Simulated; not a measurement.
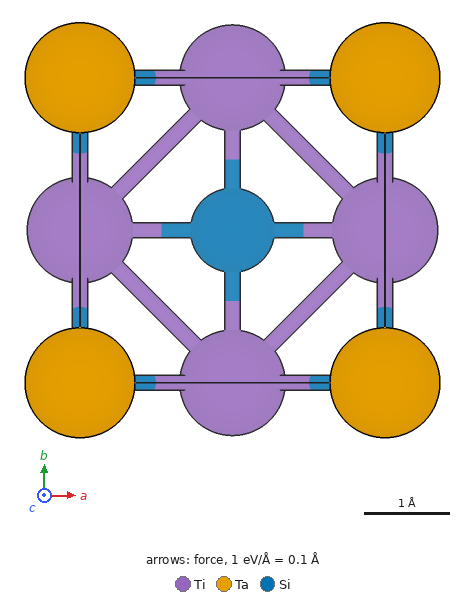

Starting geometry of solid TaTi₂Si₃ (a generated structure, set up in P4/mmm) (coarse preliminary run) with the computed forces as red arrows. A ball-and-stick model of the cell of the calculation, seen along the c axis.

Method: DFT PBE, scalar-relativistic, plane waves, PAW.

Input
```yaml
crystal:
  lattice:
    - [3.62548224, 0.0, 0.0]
    - [0.0, 3.62548224, 0.0]
    - [0.0, 0.0, 7.72228492]
  atoms:
    - { symbol: Ti, position: [0.0, 0.5, 0.5] }
    - { symbol: Ti, position: [0.5, 0.0, 0.5] }
    - { symbol: Ta, position: [0.0, 0.0, 0.0] }
    - { symbol: Si, position: [0.0, 0.0, 0.64202536] }
    - { symbol: Si, position: [0.0, 0.0, 0.35797464] }
    - { symbol: Si, position: [0.5, 0.5, 0.5] }
basis:
  ecutwfc: 420
kpoints:
  mp_grid: { grid: [6, 6, 2] }
hamiltonian:
  xc: pbe
scf:
  occupations: { method: gaussian, width: 0.1 }
  lower_state_search: "off"
output:
  forces: true
  stress: true
  eigenvalues: true
relax:
  adjacent_minimum: "off"
  f_tol: 0.04
  max_steps: 70
  cell: { stress_tol: 0.4 }
```

Launched with:
```bash
dft run input.yaml --threads 1 --pin off --max-ram 2560MiB --backend cpu --events-out ev --progress --plain --runs-dir out
```

What follows when this structure is relaxed?

Answer. It isn't relaxed: the largest force vector, on Si atoms, is 12.10 eV/Å. The atoms end up moving mostly along the starting forces (cosine between the two patterns 1.00). After 12 accepted moves (14 points after the start) the energy has fallen by 3393 meV per atom. The largest force component goes from 12 to 0.0008 eV/Å. The pressure goes from 94.84 to −0.02 GPa. The SCF was repeated twice at an unchanged geometry on a basis and grid sized afresh for the cell, which shifted the energy by 96.7 meV per atom at most. The largest moves relative to the cell, 0.16 Å, are those of Si4 and Si5. Si5 goes along −c. Ti and Ta stay in place. The volume changes by +60.0 %, with a = b 3.625 → 4.739 Å (+30.7 %), c 7.722 → 7.229 Å (−6.4 %). Some distances before and after: Ti1–Ti2 2.564 → 3.351 Å, Si4–Si6 2.788 → 3.554 Å, Ti1–Si6 1.813 → 2.370 Å, Ti1–Si4 2.119 → 2.648 Å. Near contacts open: Ti1–Ti2 (2.56 → 3.35 Å). Among the angles between lasting bonds that change: Si4–Ti1–Si4 117.6° → 127.0°, Ti1–Si5–Ti1 117.6° → 127.0°, Ti1–Si5–Ta3 121.2° → 116.5°. The space group stays P4/mmm (No. 123). Cost: 95 s on 1 thread of Arm Neoverse V1, with other jobs on the host, peak memory 0.44 GiB.

Limits of the set-up: the k-point mesh may be coarse for a cell with partly filled bands.
